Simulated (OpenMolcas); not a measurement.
# V²⁺ in LiF: CASSCF and CASPT2 levels and susceptibility

Aim: the ligand-field states of V²⁺ in this surrounding, its lowest levels with spin-orbit coupling and its magnetic susceptibility.

Program: OpenMolcas 26.06. Level of theory: state-averaged CASSCF and CASPT2, spin-orbit coupling by RASSI with atomic mean-field integrals. These are calculated values, not measurements, unless marked.

### 1 What is computed

- Species: V²⁺ (vanadium, Z = 23, 21 electrons)
- Basis: ANO-RCC-VDZP [5s4p2d1f], 118 functions with the ligands
- Scalar Hamiltonian: DKH2, point nucleus
- Inactive shells: 1s 2s 2p 3s 3p of the metal, and all ligand shells
- Active space: 3 electrons in 5 orbitals (3d)
- Some configurations of this space: 3d3
- Orbitals: optimised for each spin and parity, averaged over all roots

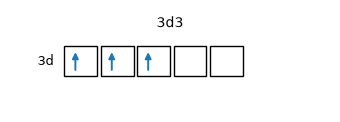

Outer shells as boxes.

V²⁺ is taken with its 6 nearest fluoride ions at 2.024 Å, on the cation site of LiF (a = 4.028 Å). The rest of the host is ab initio model potentials to 7.6 Å and point charges beyond; the distance is set by hand, nothing relaxes, and no local charge compensation is placed. Ligand basis ANO-RCC-VDZP.

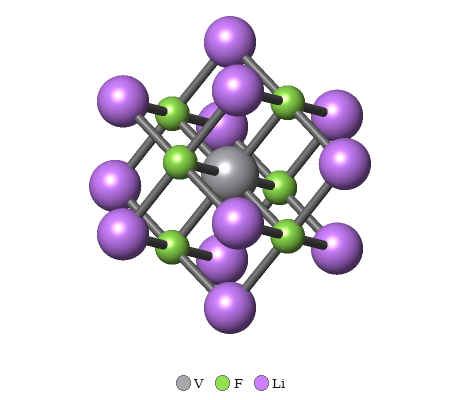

The cluster and the nearest host cations, which are model potentials (vanadium grey, fluorine green, lithium purple); what lies farther out is not drawn.

```xyz
19

V     0.0000    0.0000    0.0000
F     2.0240    0.0000    0.0000
F     0.0000    2.0240    0.0000
F    -2.0240    0.0000    0.0000
F     0.0000   -2.0240    0.0000
F     0.0000    0.0000    2.0240
F     0.0000    0.0000   -2.0240
Li    0.0000    2.0140   -2.0140
Li    0.0000   -2.0140    2.0140
Li    0.0000    2.0140    2.0140
Li    0.0000   -2.0140   -2.0140
Li    2.0140   -2.0140    0.0000
Li   -2.0140    2.0140    0.0000
Li    2.0140    0.0000   -2.0140
Li   -2.0140    0.0000    2.0140
Li    2.0140    0.0000    2.0140
Li   -2.0140    0.0000   -2.0140
Li    2.0140    2.0140    0.0000
Li   -2.0140   -2.0140    0.0000
```

The work runs as a chain of OpenMolcas steps in one folder; each step below is one input file. Labels, J, g values, rates, χT and fits are worked out afterwards by a script from the matrices that RASSI stores.

### 2 GATEWAY and SEWARD: basis and integrals

File a.inp:

```
&GATEWAY
Basis set
V.ANO-RCC-VDZP.
V1 0.0 0.0 0.0 Angstrom
End of basis
Basis set
F.ANO-RCC-VDZP.
L1 2.024000 0.000000 0.000000 Angstrom
L2 0.000000 2.024000 0.000000 Angstrom
L3 0.000000 0.000000 2.024000 Angstrom
End of basis
Basis set
Li.EMB-AIMP.Seijo.0s.0s.ECP.LiF.
PseudoCharge
* 67 symmetry-unique lattice sites within 7.6 angstrom
End of basis
Basis set
F.EMB-AIMP.Seijo.0s.0s.ECP.LiF.
PseudoCharge
* 55 symmetry-unique lattice sites within 7.6 angstrom
End of basis
Symmetry
XYZ
AngMom=0.0 0.0 0.0
AMFI
RICD
XField
973 Angstrom 0
* Evjen-weighted lattice charges
&SEWARD
```

Started as:

```bash
> OMP_NUM_THREADS=1 MOLCAS_MEM=2457 MOLCAS_PROJECT=a pymolcas a.inp > a.log
```

Log:

```text
Basis set label: V.ANO-RCC...5S4P2D1F.

      Electronic valence basis set:
      ------------------
      Associated Effective Charge  23.000000 au
      Associated Actual Charge     23.000000 au
      Nuclear Model: Point charge

      Shell  nPrim  nBasis  Cartesian Spherical Contaminant
         s      21       5        X
         p      15       4        X
         d      10       2                 X
         f       6       1                 X
                  Relativistic Douglas-Kroll-Hess integrals:
                    - DKH order of Hamiltonian: 2
                    - DKH order of Properties : 0
                  Atomic mean-field integrals
```

### 3 CASSCF: quartets, 10 roots

File a.inp:

```
&RASSCF
FileOrb=start.orb
Symmetry=1
Spin=4
nActEl=3 0 0
Inactive=18 21
Ras2=5 0
CIRoot=10 10 1
SDav=10
CIMx=300
Iter=150 100
PrWF=0.3
OrbListing=Nothing
MaxOrb=0
LevShft=1.0
>>> COPY $Project.JobIph JOB001
```

Started as:

```bash
> OMP_NUM_THREADS=1 MOLCAS_MEM=2457 MOLCAS_PROJECT=a pymolcas a.inp > a.log
```

start.orb holds start orbitals that the driver prepared beforehand, or those of the step before.

Log (excerpt; [...] marks lines left out):

```text
[...]
      Number of active orbitals                  5
[...]
      Spin quantum number                      1.5
[...]
      Active orbitals                            5   0
[...]
      Number of CSFs                            10
      Number of root(s) required                10
[...]
      Convergence after 12 iterations
[...]
      Natural orbitals and occupation numbers for root  1
      sym 1:   1.000000   1.000000   0.000000   1.000000   0.000000
      Natural orbitals and occupation numbers for root  2
      sym 1:   1.000000   0.000002   0.000002   0.999998   0.999998
      Natural orbitals and occupation numbers for root  3
      sym 1:   0.999983   1.000000   0.999983   0.000017   0.000017
::    RASSCF root number  1 Total energy:  -1548.43379185
::    RASSCF root number  2 Total energy:  -1548.36503614
::    RASSCF root number  3 Total energy:  -1548.36503614
[...]
::    RASSCF root number  7 Total energy:  -1548.32728753
::    RASSCF root number  8 Total energy:  -1548.26748785
::    RASSCF root number  9 Total energy:  -1548.26748785
::    RASSCF root number 10 Total energy:  -1548.26748785
```

### 4 CASSCF: doublets, 40 roots

File a.inp:

```
&RASSCF
FileOrb=start.orb
Symmetry=1
Spin=2
nActEl=3 0 0
Inactive=18 21
Ras2=5 0
CIRoot=40 40 1
SDav=40
CIMx=300
Iter=150 100
PrWF=0.3
OrbListing=Nothing
MaxOrb=0
LevShft=1.0
>>> COPY $Project.JobIph JOB002
```

Log (excerpt; [...] marks lines left out):

```text
[...]
      Number of active orbitals                  5
[...]
      Spin quantum number                      0.5
[...]
      Active orbitals                            5   0
[...]
      Number of CSFs                            40
      Number of root(s) required                40
[...]
      Convergence after  9 iterations
[...]
      Natural orbitals and occupation numbers for root  1
      sym 1:   0.976819   1.008854   0.008350   0.037394   0.968582
      Natural orbitals and occupation numbers for root  2
      sym 1:   0.992684   0.960649   0.037394   0.008350   1.000922
      Natural orbitals and occupation numbers for root  3
      sym 1:   0.978977   0.998698   0.016248   0.014774   0.991302
::    RASSCF root number  1 Total energy:  -1548.35784191
::    RASSCF root number  2 Total energy:  -1548.35784191
::    RASSCF root number  3 Total energy:  -1548.35421602
[...]
::    RASSCF root number 27 Total energy:  -1548.21528568
::    RASSCF root number 28 Total energy:  -1548.20013948
::    RASSCF root number 29 Total energy:  -1548.20013948
::    RASSCF root number 30 Total energy:  -1548.20013948
```

### 5 State interaction with spin-orbit coupling

File a.inp:

```
&RASSI
NrOfJobIphs=2 10 40
1 2 3 4 5 6 7 8 9 10
1 2 3 4 5 6 7 8 9 10 11 12 13 14 15 16 17 18 19 20 21 22 23 24 25 26 27
28 29 30 31 32 33 34 35 36 37 38 39 40
IphNames
JOB001
JOB002
EJob
SpinOrbit
DIPRint=1.0
SOCoupling=1000.0
Subsets=2
Property=9
'ANGMOM' 1 'ANGMOM' 2 'ANGMOM' 3 'MLTPL  1' 1 'MLTPL  1' 2 'MLTPL  1' 3
'AMFI' 1 'AMFI' 2 'AMFI' 3
SOProperty=3
'ANGMOM' 1 'ANGMOM' 2 'ANGMOM' 3
```

Log (excerpt; [...] marks lines left out):

```text
SPIN-FREE ENERGIES:
  (Shifted by EMIN (a.u.) =      -1548.4337918466)
 SF State       Relative EMIN(au)   Rel lowest level(eV)    D:o, cm**(-1)
     1             0.0000000000        0.0000000000              0.0000
     2             0.0687557098        1.8709381767          15090.1341
     3             0.0687557098        1.8709381767          15090.1341
     4             0.0687557098        1.8709381767          15090.1341
    11             0.0759499357        2.0667030354          16669.0841
    12             0.0759499357        2.0667030354          16669.0841
    13             0.0795758235        2.1653684703          17464.8745
    14             0.0795758235        2.1653684703          17464.8745
    15             0.0795758235        2.1653684703          17464.8745
     5             0.1065043194        2.8981301717          23374.9962
[...]
Eigenvalues of complex Hamiltonian:
   -----------------------------------
  (Shifted by EMIN (a.u.) =      -1548.4337918466)
 SO State       Relative EMIN(au)   Rel lowest level(eV)    D:o, cm**(-1)
     1            -0.0000274830        0.0000000000              0.0000
     2            -0.0000274830        0.0000000000              0.0000
     3            -0.0000274830        0.0000000000              0.0000
     4            -0.0000274830        0.0000000000              0.0000
     5             0.0684153353        1.8624239646          15021.4623
     6             0.0684153353        1.8624239646          15021.4623
     7             0.0685851264        1.8670442168          15058.7272
     8             0.0685851264        1.8670442168          15058.7272
     9             0.0685851264        1.8670442168          15058.7272
    10             0.0685851264        1.8670442168          15058.7272
    11             0.0688035443        1.8729876690          15106.6643
[...]
```

These steps: 18 s of run time, 1 thread of Arm Neoverse V1, shared host.

States without spin-orbit coupling:

| state | degeneracy | E (cm-1) | free-ion L (%) |
| --- | --- | --- | --- |
| 4A2 | 1 | 0 | F (100) |
| 4T2 | 3 | 15090 | F (100) |
| 2E | 2 | 16669 | G (57) |
| 2T1 | 3 | 17465 | H (40) |
| 4T1 | 3 | 23375 | F (70) |
| 2T2 | 3 | 24159 | D (48) |
| 2A1 | 1 | 28912 | G (100) |
| 2T2 | 3 | 32145 | G (56) |
| 2T1 | 3 | 32546 | H (54) |
| 2E | 2 | 34262 | H (50) |
| 4T1 | 3 | 36500 | P (70) |
| 2T1 | 3 | 38746 | H (38) |
| 2T2 | 3 | 45456 | F (55) |
| 2A2 | 1 | 47426 | F (100) |
| 2T1 | 3 | 47957 | H (63) |
| 2T2 | 3 | 51281 | F (29) |
| 2E | 2 | 55141 | D (57) |
| 2T1 | 3 | 58157 | F (73) |
| 2E | 2 | 75200 | D (75) |
| 2T2 | 3 | 77288 | D (86) |

With spin-orbit coupling:

```json
{"E (cm-1)": "0.0", "Degeneracy": "4", "Label": "Γ8", "2S+1": "4", "g": ""}
{"E (cm-1)": "15021", "Degeneracy": "2", "Label": "Γ7", "2S+1": "4", "g": "2.97 2.97 2.97"}
{"E (cm-1)": "15059", "Degeneracy": "4", "Label": "Γ8", "2S+1": "4", "g": ""}
{"E (cm-1)": "15107", "Degeneracy": "4", "Label": "Γ8", "2S+1": "4", "g": ""}
{"E (cm-1)": "15131", "Degeneracy": "2", "Label": "Γ6", "2S+1": "4", "g": "2.35 2.35 2.35"}
{"E (cm-1)": "16696", "Degeneracy": "4", "Label": "Γ8", "2S+1": "2", "g": ""}
{"E (cm-1)": "17444", "Degeneracy": "4", "Label": "Γ8", "2S+1": "2", "g": ""}
{"E (cm-1)": "17513", "Degeneracy": "2", "Label": "Γ6", "2S+1": "2", "g": "0.62 0.62 0.62"}
{"E (cm-1)": "23276", "Degeneracy": "2", "Label": "Γ7", "2S+1": "4", "g": "1.55 1.55 1.55"}
{"E (cm-1)": "23301", "Degeneracy": "4", "Label": "Γ8", "2S+1": "4", "g": ""}
{"E (cm-1)": "23425", "Degeneracy": "4", "Label": "Γ8", "2S+1": "4", "g": ""}
{"E (cm-1)": "23479", "Degeneracy": "2", "Label": "Γ6", "2S+1": "4", "g": "3.75 3.75 3.75"}
{"E (cm-1)": "24157", "Degeneracy": "4", "Label": "Γ8", "2S+1": "2", "g": ""}
{"E (cm-1)": "24277", "Degeneracy": "2", "Label": "Γ7", "2S+1": "2", "g": "1.82 1.82 1.82"}
{"E (cm-1)": "28924", "Degeneracy": "2", "Label": "Γ6", "2S+1": "2", "g": "2.10 2.10 2.10"}
{"E (cm-1)": "32121", "Degeneracy": "2", "Label": "Γ7", "2S+1": "2", "g": "0.09 0.09 0.09"}
{"E (cm-1)": "32160", "Degeneracy": "4", "Label": "Γ8", "2S+1": "2", "g": ""}
{"E (cm-1)": "32447", "Degeneracy": "2", "Label": "Γ6", "2S+1": "2", "g": "0.51 0.51 0.51"}
{"E (cm-1)": "32594", "Degeneracy": "4", "Label": "Γ8", "2S+1": "2", "g": ""}
{"E (cm-1)": "34263", "Degeneracy": "4", "Label": "Γ8", "2S+1": "2", "g": ""}
{"E (cm-1)": "36474", "Degeneracy": "2", "Label": "Γ6", "2S+1": "4", "g": "3.27 3.27 3.27"}
{"E (cm-1)": "36485", "Degeneracy": "4", "Label": "Γ8", "2S+1": "4", "g": ""}
{"E (cm-1)": "36525", "Degeneracy": "2", "Label": "Γ7", "2S+1": "4", "g": "2.09 2.09 2.09"}
{"E (cm-1)": "36534", "Degeneracy": "4", "Label": "Γ8", "2S+1": "4", "g": ""}
```

Principal g values are given for doublets only; a zero marks a field direction without first-order Zeeman splitting.

Powder χT (cm³ K/mol): 1.83 at 2 K, 1.83 at 5 K, 1.83 at 10 K, 1.83 at 20 K, 1.83 at 50 K, 1.84 at 100 K, 1.84 at 150 K, 1.85 at 200 K, 1.86 at 250 K, 1.86 at 300 K.

A ligand-field fit to the states below 45000 cm-1 gives 10Dq = 15298 cm-1, B = 957 cm-1 and C = 3351 cm-1 (C/B = 3.50), with a deviation of 160 cm-1.

The orbitals of the open shell are 92 to 96 % metal; the Mulliken charge of the metal is +1.61 e.

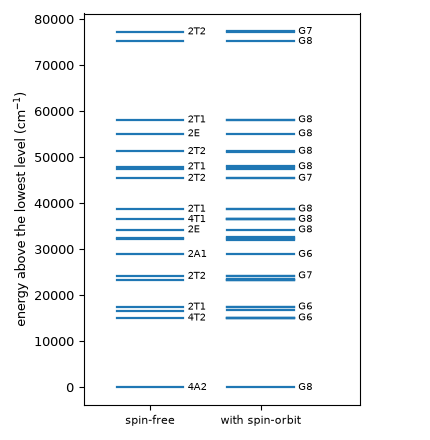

The states in the field without (left) and with (right) spin-orbit coupling.

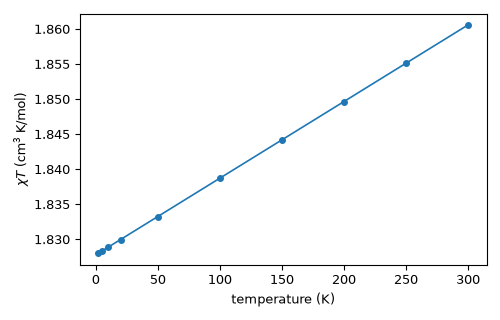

χT against temperature.

(Continued in part 2 of 2.)
